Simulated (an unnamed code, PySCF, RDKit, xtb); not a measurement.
# C2H7ISi: from the formula to a structure, part 2 of 2

Given the formula C2H7ISi and nothing else, which arrangement of the atoms is the most stable in the gas at 298.15 K, and what are its properties?

xtb, the unnamed code and PySCF; isolated molecules.

**11. c330b at CCSD(T)/def2-SVP**

Contents of input.yaml:

```yaml
basis:
  gaussian: {orbitals: def2-SVP}
crystal:
  periodic: [false, false, false]
  atoms:
    - {symbol: C, position_ang: [-0.444494, 0.354842, 0.598943]}
    - {symbol: C, position_ang: [0.840473, -0.218612, -0.008787]}
    - {symbol: I, position_ang: [0.732942, 2.112661, -2.744099]}
    - {symbol: Si, position_ang: [0.906953, -0.211864, -1.897663]}
    - {symbol: H, position_ang: [-0.587621, 1.415730, 0.308487]}
    - {symbol: H, position_ang: [-1.341731, -0.203644, 0.261209]}
    - {symbol: H, position_ang: [-0.422684, 0.311063, 1.706888]}
    - {symbol: H, position_ang: [0.986333, -1.281687, 0.291110]}
    - {symbol: H, position_ang: [1.736453, 0.327954, 0.356947]}
    - {symbol: H, position_ang: [2.205244, -0.775242, -2.402719]}
    - {symbol: H, position_ang: [-0.241665, -0.978913, -2.492179]}
correlation: {method: ccsd_t, frozen_orbitals: {C: 1, H: 0, Si: 5, I: 4}}
```

Launch:

```console
dft run input.yaml --threads 2 --pin off --max-ram 4350MiB --events-out events.jsonl --progress --plain --runs-dir runs
```

Output (excerpt; [...] marks lines left out):

```text
Warning: RAYON_NUM_THREADS=2 ignored (pool sized by the plan → 2); use --threads N
Functional definition: HF
  name "HF"
[...]
1161 factors; integrals over basis functions are off by at most 1.1e-3 eV
[...]
mean field -18103.58148042 eV, -665.2943483571 hartree, gradient 2.0e-6 eV, S^2 0.000000; 0 other end points of the search recorded, 0 dependent functions left out
11 core orbitals not correlated: weight in the atoms' cores, before any rotation towards them, 1.000 or more for the frozen orbitals, at most 0.000 for the correlated occupied ones
reference -18103.58148042 eV, -665.2943483571 hartree; 18, 18 occupied and 78, 78 virtual orbitals, 1161 factors
second order -13.89959389 eV of doubles, -0.00000000 eV of singles
cycle   1  -14.91549501 eV  change    -1.0e0 eV  update   8.1e-2
[...]
cycle   7  -15.37603270 eV  change    9.3e-6 eV  update   4.4e-5
perturbative correction -0.42359844 eV, -0.0155669554 hartree
Total energy: -18119.38111156 eV, -665.8749740922 hartree
```

Run time: 14 s. Hardware: 2 threads of Arm Neoverse V1, shared host.

**12. Free energies and the winner**

Energies in kcal/mol from c741a; G adds the thermal terms to the CCSD(T)/def2-SVP + MP2/def2-TZVPP - MP2/def2-SVP energy. The columns left of the relaxed level are at the tight-binding geometries.

| label | SMILES | spin | GFN2-xTB | HF/STO-3G | r2SCAN-D4/def2-SVP | PBE-D3(BJ)/def2-SVP | HF/def2-SVP | MP2/def2-SVP | CCSD(T)/def2-SVP + MP2/def2-TZVPP - MP2/def2-SVP | G | share at equilibrium | T1 |
| --- | --- | --- | --- | --- | --- | --- | --- | --- | --- | --- | --- | --- |
| c741a | C[SiH](C)I | singlet | 0.0 | 0.0 | 0.0 | 0.0 | 0.0 | 0.0 | 0.0 | 0.0 | 100.0 % | 0.008 |
| c330b | CC[SiH2]I | singlet | -4.0 | 12.2 | 13.1 | 11.8 | 11.6 | 11.5 | 13.4 | 13.1 | < 0.1 % | 0.008 |
| c330a | CC[SiH2]I | singlet | -4.1 | 12.3 | 13.7 | 12.3 | 11.7 | 12.0 | 13.7 | 13.6 | < 0.1 % | 0.007 |

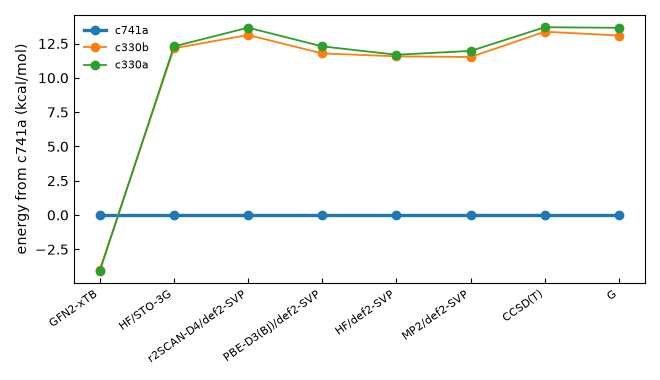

The finalists at each level, measured from c741a.

Lowest found: c741a, `C[SiH](C)I`, a singlet of point group Cs. Bond lengths: C1–Si4 1.882 Å, C2–Si4 1.882 Å, I3–Si4 2.490 Å, C1–H5 1.108 Å, C1–H6 1.108 Å, C1–H7 1.110 Å, Si4–H8 1.504 Å, C2–H9 1.108 Å, C2–H10 1.110 Å, C2–H11 1.108 Å. Some angles: C1–Si4–C2 112.3°, C1–Si4–I3 108.5°, C2–Si4–I3 108.5°, C1–Si4–H8 110.7°, C2–Si4–H8 110.7°, I3–Si4–H8 105.9°, Si4–C1–H5 111.1°, Si4–C1–H6 110.6°, Si4–C1–H7 109.8°, Si4–C2–H9 111.1°.

```xyz
11

C    -0.1498    0.0990    1.1565
C    -0.0391   -1.1381   -1.7128
I    -2.0734    1.7655   -1.3398
Si   -1.1192   -0.3325   -0.3983
H    -0.7990    0.5915    1.9068
H     0.6880    0.7839    0.9166
H     0.2691   -0.8254    1.6072
H    -2.2966   -1.2075   -0.0665
H    -0.6243   -1.3634   -2.6259
H     0.3825   -2.0884   -1.3225
H     0.7999   -0.4698   -1.9919
```

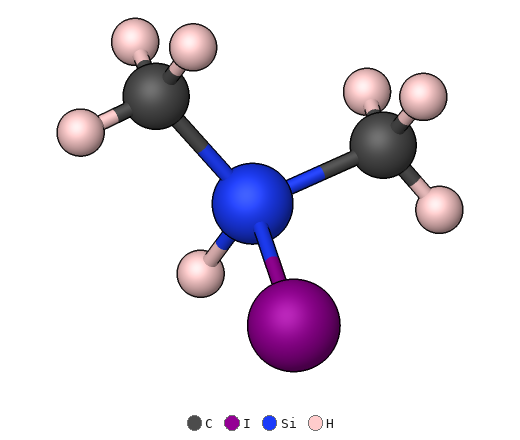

The lowest structure found, seen from a chosen angle (carbon dark grey, iodine purple, silicon blue, hydrogen pink).

**13. Density, orbitals and dipole (PBE0/def2-TZVPD)**

Contents of input.yaml:

```yaml
basis:
  gaussian:
    orbitals: def2-TZVPD
crystal:
  periodic: [false, false, false]
  atoms:
    - {symbol: C, position_ang: [-0.149803, 0.099038, 1.156509]}
    - {symbol: C, position_ang: [-0.039109, -1.138138, -1.712825]}
    - {symbol: I, position_ang: [-2.073401, 1.765509, -1.339778]}
    - {symbol: Si, position_ang: [-1.119234, -0.332518, -0.398335]}
    - {symbol: H, position_ang: [-0.799042, 0.591457, 1.906777]}
    - {symbol: H, position_ang: [0.687987, 0.783883, 0.916618]}
    - {symbol: H, position_ang: [0.269069, -0.825409, 1.607173]}
    - {symbol: H, position_ang: [-2.296604, -1.207466, -0.066502]}
    - {symbol: H, position_ang: [-0.624295, -1.363433, -2.625891]}
    - {symbol: H, position_ang: [0.382508, -2.088413, -1.322476]}
    - {symbol: H, position_ang: [0.799892, -0.469841, -1.991947]}
hamiltonian:
  xc: pbe0
output:
  forces: true
  orbitals: {seedname: orbitals}
```

Launch:

```console
dft run input.yaml --threads 2 --pin off --max-ram 4350MiB --events-out events.jsonl --progress --plain --runs-dir runs
```

Output (excerpt; [...] marks lines left out):

```text
Warning: RAYON_NUM_THREADS=2 ignored (pool sized by the plan → 2); use --threads N
Functional definition: PBE0
  name "PBE0"
[...]
1460 factors; their error is unknown
[...]
mean field -18164.17906147 eV, -667.5212683861 hartree, gradient 2.3e-5 eV, S^2 0.000000; 0 other end points of the search recorded, 0 dependent functions left out
[...]
reference -18164.17910420 eV, -667.5212699567 hartree; 29, 29 occupied and 210, 210 virtual orbitals, 1460 factors
Total energy: -18164.17910420 eV, -667.5212699567 hartree
Atom 0 at    -0.149803     0.099038     1.156509 Å, force     0.080112     0.047811     0.143771 eV/Å
Atom 1 at    -0.039109    -1.138138    -1.712825 Å, force     0.090611    -0.069363    -0.127890 eV/Å
Atom 2 at    -2.073401     1.765509    -1.339778 Å, force     0.104330    -0.251419     0.112431 eV/Å
Atom 3 at    -1.119234    -0.332518    -0.398335 Å, force     0.070727    -0.019596     0.011163 eV/Å
Atom 4 at    -0.799042     0.591457     1.906777 Å, force     0.309032    -0.237437    -0.359329 eV/Å
Atom 5 at     0.687987     0.783883     0.916618 Å, force    -0.395630    -0.326660     0.119549 eV/Å
Atom 6 at     0.269069    -0.825409     1.607173 Å, force    -0.192885     0.433040    -0.207196 eV/Å
Atom 7 at    -2.296604    -1.207466    -0.066502 Å, force     0.245228     0.196852    -0.075398 eV/Å
Atom 8 at    -0.624295    -1.363433    -2.625891 Å, force     0.278333     0.106780     0.438304 eV/Å
Atom 9 at     0.382508    -2.088413    -1.322476 Å, force    -0.193977     0.442389    -0.185328 eV/Å
Atom 10 at     0.799892    -0.469841    -1.991947 Å, force    -0.395880    -0.322398     0.129921 eV/Å
Dipole moment:     0.315027    -0.338493     0.158108 e Å
```

Run time: 11 s. Hardware: 2 threads of Arm Neoverse V1, shared host; peak memory 0.71 GiB.

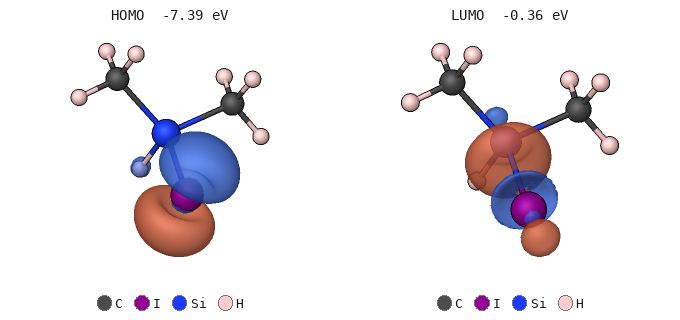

Frontier orbitals of this run, surfaces at ±0.2 Å^-3/2.

**14. Frequencies after a tight-binding relaxation (GFN2-xTB)**

Contents of start.xyz:

```xyz
11
c741a
C     -0.149803     0.099038     1.156509
C     -0.039109    -1.138138    -1.712825
I     -2.073401     1.765509    -1.339778
Si    -1.119234    -0.332518    -0.398335
H     -0.799042     0.591457     1.906777
H      0.687987     0.783883     0.916618
H      0.269069    -0.825409     1.607173
H     -2.296604    -1.207466    -0.066502
H     -0.624295    -1.363433    -2.625891
H      0.382508    -2.088413    -1.322476
H      0.799892    -0.469841    -1.991947
```

Launch:

```console
xtb start.xyz --gfn 2 --ohess tight
```

Output (excerpt; [...] marks lines left out):

```text
* xtb version 6.7.1
[...]
          :  # basis functions                  35          :
[...]
          :  # electrons                        26          :
[...]
          :  Hamiltonian                  GFN2-xTB          :
[...]
          :  net charge                          0          :
          :  unpaired electrons                  0          :
[...]
   *** convergence criteria satisfied after 13 iterations ***
[...]
   *** GEOMETRY OPTIMIZATION CONVERGED AFTER 8 ITERATIONS ***
[...]
   *** convergence criteria satisfied after 3 iterations ***
[...]
         ::                     SUMMARY                     ::
         :::::::::::::::::::::::::::::::::::::::::::::::::::::
         :: total energy             -13.429756653085 Eh    ::
         :: gradient norm              0.000158410976 Eh/a0 ::
         :: HOMO-LUMO gap              5.533275851412 eV    ::
         ::.................................................::
         :: SCC energy               -13.576352200614 Eh    ::
         :: -> isotropic ES            0.022026077907 Eh    ::
         :: -> anisotropic ES         -0.000220437472 Eh    ::
         :: -> anisotropic XC         -0.001328658397 Eh    ::
         :: -> dispersion             -0.007218571125 Eh    ::
         :: repulsion energy           0.146595547529 Eh    ::
         :: add. restraining           0.000000000000 Eh    ::
         :: total charge               0.000000000000 e     ::
         :::::::::::::::::::::::::::::::::::::::::::::::::::::
[...]
        13        2.0000           -0.4050084             -11.0208 (HOMO)
        14                         -0.2016639              -5.4876 (LUMO)
[...]
molecular dipole:
                 x           y           z       tot (Debye)
 q only:        0.284      -0.693       0.310
   full:        1.014      -1.906       0.861       5.908
molecular quadrupole (traceless):
[...]
          | TOTAL ENERGY              -13.429756653099 Eh   |
          | TOTAL ENTHALPY            -13.338783491932 Eh   |
          | TOTAL FREE ENERGY         -13.379898105815 Eh   |
          | GRADIENT NORM               0.000158471450 Eh/α |
[...]
```

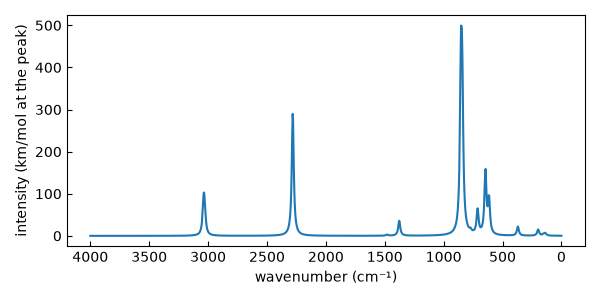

Harmonic infrared spectrum, unscaled, lines broadened by 10 cm⁻¹.

**15. Electronic excitations (TD-PBE0/def2-SVPD)**

An in-house driver calls PySCF's response routines at TD-PBE0/def2-SVPD; it has no typed input.

Output:

```text
coarse grid: 42104 points
cycle   1  E = -665.3157886186  dE = -2.966e+01  |g| = 3.143e+00  |ddm| = 1.144e+01
cycle   2  E = -659.8508507385  dE =  5.465e+00  |g| = 3.734e+00  |ddm| = 4.298e+01
cycle   3  E = -666.4144189545  dE = -6.564e+00  |g| = 1.445e+00  |ddm| = 4.212e+01
cycle   4  E = -667.2610000778  dE = -8.466e-01  |g| = 4.992e-01  |ddm| = 3.478e+00
cycle   5  E = -667.3100362845  dE = -4.904e-02  |g| = 2.576e-01  |ddm| = 9.456e-01
cycle   6  E = -667.3291287757  dE = -1.909e-02  |g| = 3.490e-02  |ddm| = 3.599e-01
cycle   7  E = -667.3295273834  dE = -3.986e-04  |g| = 9.831e-03  |ddm| = 9.687e-02
cycle   8  E = -667.3295564661  dE = -2.908e-05  |g| = 4.684e-03  |ddm| = 3.146e-02
cycle   9  E = -667.3295641117  dE = -7.646e-06  |g| = 7.482e-04  |ddm| = 1.083e-02
final grid: 85992 points
cycle  10  E = -667.3295643365  dE = -3.888e-08  |g| = 7.709e-04  |ddm| = 4.951e-03
cycle  11  E = -667.3295642739  dE =  6.267e-08  |g| = 8.744e-04  |ddm| = 3.654e-03
cycle  12  E = -667.3295645484  dE = -2.746e-07  |g| = 8.425e-05  |ddm| = 1.992e-03
cycle  13  E = -667.3295645509  dE = -2.516e-09  |g| = 6.170e-06  |ddm| = 1.548e-04
cycle  14  E = -667.3295645510  dE = -7.958e-12  |g| = 2.251e-06  |ddm| = 1.274e-05
converged SCF energy = -667.3295645510

Static polarisability (au): isotropic 89.563, principal 76.687 85.759 106.244

Singlet excitations
state   eV       nm        f      main configurations
  1   5.6363    220.0   0.00958   H->L 0.99
  2   5.6524    219.3   0.00868   H-1->L 0.99
  3   6.7920    182.5   0.08495   H-1->L+1 0.95
  4   6.8028    182.3   0.06079   H->L+1 0.93
  5   7.0899    174.9   0.00470   H->L+2 0.94
  6   7.1559    173.3   0.00114   H-1->L+2 0.83, H-2->L 0.11
  7   7.3861    167.9   0.03244   H->L+3 0.74, H-2->L 0.10
  8   7.3947    167.7   0.00068   H-1->L+3 0.96

Triplet excitations (Tamm-Dancoff, eV): 5.1885 5.2090 6.3773
```

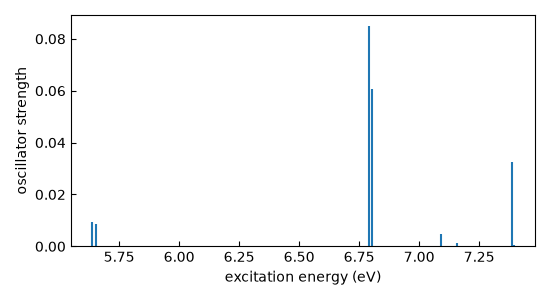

Vertical excitations as sticks.

The roots found:

```csv
excited state,energy (eV),strength
1,5.636,0.0096
2,5.652,0.0087
3,6.792,0.0849
4,6.803,0.0608
5,7.090,0.0047
6,7.156,0.0011
7,7.386,0.0324
8,7.395,0.0007
```

**16. The cation at the same geometry (PBE0/def2-TZVPD)**

input.yaml, as its differences from that of step 13:

```diff
@@ -17,6 +17,7 @@
     - {symbol: H, position_ang: [0.799892, -0.469841, -1.991947]}
+total_charge: 1
+magnetization:
+  spin_polarized: true
+  initial_magnetization: 1
 hamiltonian:
-  xc: pbe0
-output:
-  forces: true
-  orbitals: {seedname: orbitals}
+  xc: {name: PBE0}
```

Launch:

```console
dft run input.yaml --threads 2 --pin off --max-ram 4350MiB --events-out events.jsonl --progress --plain --runs-dir runs
```

Output:

```text
Warning: RAYON_NUM_THREADS=2 ignored (pool sized by the plan → 2); use --threads N
[... 2 set-up lines as earlier in the session ...]
  parameter a = 0.25
  parameter kappa = 0.804
  parameter beta = 0.06672455060314922
  exchange = (1 - a)*pbe_x(kappa = kappa, mu = beta*pi^2/3) + a*exact_x
  correlation = pbe_c(beta = beta)
1460 factors; their error is unknown
mean field evaluation 1: about -18137.1473 eV, gradient 6.0e1 eV
mean field evaluation 2: about -18110.9962 eV, gradient 8.2e1 eV
mean field evaluation 4: about -18154.3079 eV, gradient 6.5e0 eV
mean field evaluation 8: about -18154.4965 eV, gradient 1.5e-1 eV
mean field evaluation 16: about -18154.7154 eV, gradient 3.8e-3 eV
mean field evaluation 32: about -18154.7047 eV, gradient 1.8e0 eV
mean field evaluation 64: about -18154.7278 eV, gradient 2.9e-2 eV
mean field -18154.72913601 eV, -667.1739900312 hartree, gradient 3.5e-6 eV, S^2 0.754441; 4 other end points of the search recorded, 0 dependent functions left out
reference -18154.72917017 eV, -667.1739912862 hartree; 29, 28 occupied and 210, 211 virtual orbitals, 1460 factors
Total energy: -18154.72917017 eV, -667.1739912862 hartree
```

Wall time 1.9 min (2 threads of Arm Neoverse V1, shared host); peak memory 1.2 GiB.

Difference from the parent: 9.45 eV.

**17. The anion at the same geometry (PBE0/def2-TZVPD)**

input.yaml, as its differences from that of step 16:

```diff
@@ -1,4 +1 @@
-basis:
-  gaussian:
-    orbitals: def2-TZVPD
 crystal:
@@ -17,7 +14,7 @@
     - {symbol: H, position_ang: [0.799892, -0.469841, -1.991947]}
-total_charge: 1
-magnetization:
-  spin_polarized: true
-  initial_magnetization: 1
-hamiltonian:
-  xc: {name: PBE0}
+basis:
+  gaussian: {orbitals: def2-TZVPD}
+magnetization: {spin_polarized: true, initial_magnetization: 1}
+hamiltonian: {xc: pbe0}
+scf: {lower_state_search: off}
+total_charge: -1
```

Launch:

```console
dft run input.yaml --threads 2 --pin off --max-ram 4350MiB --events-out events.jsonl --progress --plain --runs-dir runs
```

Output (excerpt; [...] marks lines left out):

```text
Warning: RAYON_NUM_THREADS=2 ignored (pool sized by the plan → 2); use --threads N
[... 2 set-up lines as earlier in the session ...]
[...]
1460 factors; their error is unknown
[...]
mean field -18163.45077252 eV, -667.4945042609 hartree, gradient 1.7e-6 eV, S^2 0.751127; 0 other end points of the search recorded, 0 dependent functions left out
reference -18163.45083644 eV, -667.4945066102 hartree; 30, 29 occupied and 209, 210 virtual orbitals, 1460 factors
Total energy: -18163.45083644 eV, -667.4945066102 hartree
Checks for a lower state left out: stability, starts, cluster_reference, orbital_swaps, neighbouring_geometries, increment
```

Run time: 14 s. Hardware: 2 threads of Arm Neoverse V1, shared host; peak memory 0.79 GiB.

Parent less the species with the added electron: -0.73 eV. The extra electron isn't bound at this geometry, so the number measures the basis, not the molecule.

**18. The triplet at the same geometry (PBE0/def2-TZVPD)**

Contents of input.yaml:

```yaml
crystal:
  periodic: [false, false, false]
  atoms:
    - symbol: C
      position_ang: [-0.149803, 0.099038, 1.156509]
    - symbol: C
      position_ang: [-0.039109, -1.138138, -1.712825]
    - symbol: I
      position_ang: [-2.073401, 1.765509, -1.339778]
    - symbol: Si
      position_ang: [-1.119234, -0.332518, -0.398335]
    - symbol: H
      position_ang: [-0.799042, 0.591457, 1.906777]
    - symbol: H
      position_ang: [0.687987, 0.783883, 0.916618]
    - symbol: H
      position_ang: [0.269069, -0.825409, 1.607173]
    - symbol: H
      position_ang: [-2.296604, -1.207466, -0.066502]
    - symbol: H
      position_ang: [-0.624295, -1.363433, -2.625891]
    - symbol: H
      position_ang: [0.382508, -2.088413, -1.322476]
    - symbol: H
      position_ang: [0.799892, -0.469841, -1.991947]
basis:
  gaussian:
    orbitals: def2-TZVPD
magnetization:
  spin_polarized: true
  initial_magnetization: 2
hamiltonian:
  xc: pbe0
```

Launch:

```console
dft run input.yaml --threads 2 --pin off --max-ram 4350MiB --events-out events.jsonl --progress --plain --runs-dir runs
```

Output (excerpt; [...] marks lines left out):

```text
Warning: RAYON_NUM_THREADS=2 ignored (pool sized by the plan → 2); use --threads N
[... 7 set-up lines as earlier in the session ...]
1460 factors; their error is unknown
mean field evaluation 1: about -18147.1580 eV, gradient 4.8e1 eV
mean field evaluation 2: about -18125.4628 eV, gradient 7.1e1 eV
mean field evaluation 4: about -18158.4590 eV, gradient 5.0e0 eV
mean field evaluation 8: about -18158.5864 eV, gradient 1.6e-1 eV
mean field evaluation 16: about -18158.8086 eV, gradient 3.9e-3 eV
mean field evaluation 32: about -18158.8086 eV, gradient 3.0e-4 eV
mean field -18158.80862265 eV, -667.3239083999 hartree, gradient 6.3e-6 eV, S^2 2.005253; 6 other end points of the search recorded, 0 dependent functions left out
reference -18158.80868168 eV, -667.3239105692 hartree; 30, 28 occupied and 209, 211 virtual orbitals, 1460 factors
Total energy: -18158.80868168 eV, -667.3239105692 hartree
```

Run time: 57 s. Hardware: 2 threads of Arm Neoverse V1, shared host; peak memory 1.2 GiB.

It lies 5.37 eV above the singlet.

**19. What came out**

The summary covers parts 1 to 2.

```
                                                      quantity                                                                    value
                                        lowest structure found                                                  C[SiH](C)I, singlet, Cs
                                                 next finalist                            CC[SiH2]I, singlet, 13.1 kcal/mol higher in G
                     share at equilibrium, among the finalists                                                                  100.0 %
                                                        funnel  18 starts, 18 minima at GFN2-xTB, 7 screening runs, 3 relaxed, 3 ranked
harmonic wavenumbers, lowest and highest (PBE-D3(BJ)/def2-SVP)                                                        151 and 3093 cm⁻¹
                           rotational constants, same geometry                                             0.1746, 0.0477, 0.04021 cm⁻¹
                               dipole moment (PBE0/def2-TZVPD)                                                                   2.35 D
                                 HOMO energy (PBE0/def2-TZVPD)                                                                 -7.39 eV
                                 LUMO energy (PBE0/def2-TZVPD)                                                                 -0.36 eV
                               HOMO–LUMO gap (PBE0/def2-TZVPD)                                                                  7.03 eV
                         lowest excitation (TD-PBE0/def2-SVPD)                                                      5.64 eV (f = 0.010)
           lowest triplet excitation, same level, Tamm-Dancoff                                                                  5.19 eV
                                    vertical ionisation energy                                                                  9.45 eV
                                    vertical electron affinity                       -0.73 eV (unbound: the value depends on the basis)
                                 vertical triplet less singlet                                                                 +5.37 eV
```

What this shows: The lowest structure found is `C[SiH](C)I`. Among the finalists first place is clear (13.1 kcal/mol); structures outside the list aren't covered. HF/STO-3G, r2SCAN-D4/def2-SVP, PBE-D3(BJ)/def2-SVP, HF/def2-SVP and MP2/def2-SVP already put its bonding pattern lowest among the structures in one piece; GFN2-xTB favours the singlet CC[SiH2]I. Spin-orbit coupling, which matters for elements this heavy, is left out. Lowest found is not proven lowest: the search is finite, and each finalist counts with one conformer. Patterns outside the rules of the enumeration were met only by chance.
